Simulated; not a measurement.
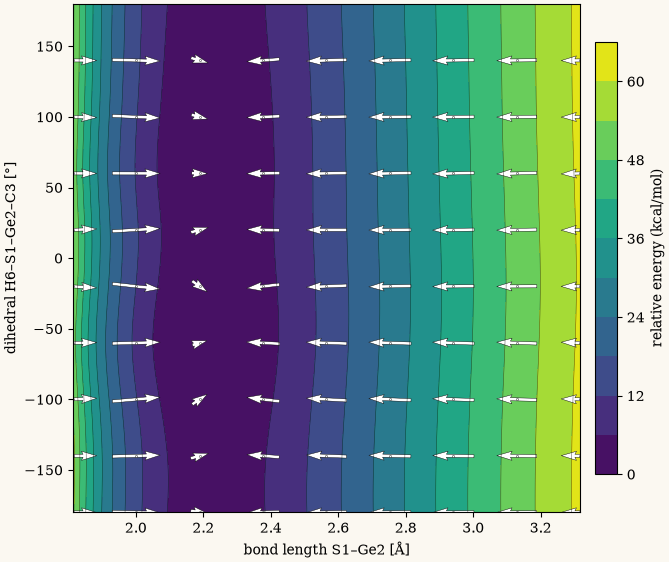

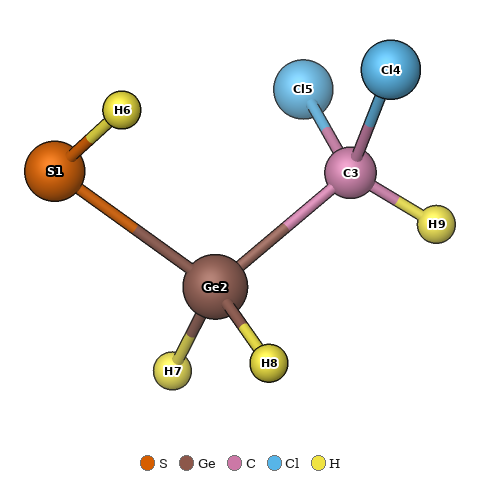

Energy landscape of CH₄Cl₂GeS, SMILES [SH][GeH2][CH](Cl)Cl. Coordinates scanned: (1) bond length S1–Ge2; (2) dihedral H6–S1–Ge2–C3. Nothing is relaxed (all other coordinates rigid). Grid: 9 × 9 points. Points are written as (first, second). Energies: kcal/mol, counted from the relaxed molecule at the same level. The reference is spin-restricted, which grows unreliable where a bond is stretched far. Theory: RKS PBE0-D4/def2-SVP.

In the figure: filled contours, dots at the grid points, arrows along the force (downhill), their lengths compressed. Between grid points the surface is interpolated. The second picture is the structure at the lowest point.

### Describe this landscape.

The lowest grid point is at (2.189 Å, −60°), 0.15 kcal/mol from the relaxed molecule at the same level. The highest grid point, (3.317 Å, −180°), lies 61 kcal/mol above the lowest. Round the minimum the two coordinates are nearly uncoupled.

The values on the grid:

```csv
"dihedral H6–S1–Ge2–C3 ↓, bond length S1–Ge2 →",1.813,2.001,2.189,2.377,2.565,2.753,2.941,3.129,3.317
140,55,13,2,5,15,27,39,51,61
100,54,12,1,5,15,27,39,51,61
60,52,12,1,5,14,26,39,50,61
20,54,13,1,5,14,26,38,50,61
−20,53,12,1,4,14,26,38,50,61
−60,51,11,0,4,14,26,38,50,61
−100,54,12,1,5,15,27,39,51,61
−140,56,14,3,6,15,27,39,51,61
−180,55,14,3,6,15,27,39,51,61
```

The input of one point:

```yaml
crystal:
  periodic: [false, false, false]
  atoms:
    - { symbol: S, position_ang: [-0.949902, -0.225373, -2.094314] }
    - { symbol: Ge, position_ang: [0.202587, -0.902494, -0.360822] }
    - { symbol: C, position_ang: [0.706547, 0.698904, 0.697963] }
    - { symbol: Cl, position_ang: [-0.786746, 1.535161, 1.208628] }
    - { symbol: Cl, position_ang: [1.77439, 1.761806, -0.235351] }
    - { symbol: H, position_ang: [-1.905095, 0.335619, -1.317392] }
    - { symbol: H, position_ang: [1.465278, -1.592863, -0.892933] }
    - { symbol: H, position_ang: [-0.612144, -1.819224, 0.569641] }
    - { symbol: H, position_ang: [1.23996, 0.427384, 1.618656] }
basis:
  gaussian: { orbitals: def2-SVP }
hamiltonian:
  xc: pbe0
  dispersion: d4
output:
  forces: true
```

The whole map (81 points run) took 9.2 min on 1 thread of Intel(R) Xeon(R) Platinum 8488C (Sapphire Rapids) (shared host).
